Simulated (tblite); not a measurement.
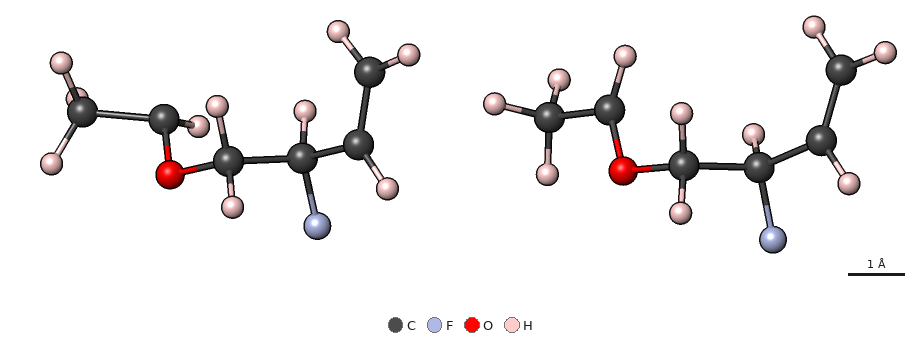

Two geometries of C6H10FO (multiplicity 2), drawn at one scale. One is the start of a relaxation, the other its converged end. Style: ball-and-stick. Shown at a tilt.

Theory: GFN2-xTB geometry optimisation, gas phase in tblite 0.8.0. 

Q: Which of the two is the end point?

A: The right one is the relaxed one. After 152 geometry steps the energy has fallen by 0.827 eV. The atom that moves furthest after the best rigid fit is an H atom (2.14 Å). Largest moves by element: H 2.14 Å, C 0.45 Å, F 0.40 Å, O 0.21 Å. Among the contacts that change: C–C 1.502 → 1.546 Å, C–H 1.132 → 1.092 Å, C–C 1.518 → 1.479 Å, C–C 1.347 → 1.321 Å. Among the angles between lasting bonds that change: C–C–H 110.9° → 121.2°, C–C–C 113.7° → 123.8°, C–C–H 123.2° → 114.6°. Groups turn about C–C by about 20°. Cost: 2.2 s on 1 thread of Intel(R) Xeon(R) Processor @ 2.70GHz, on a shared host.
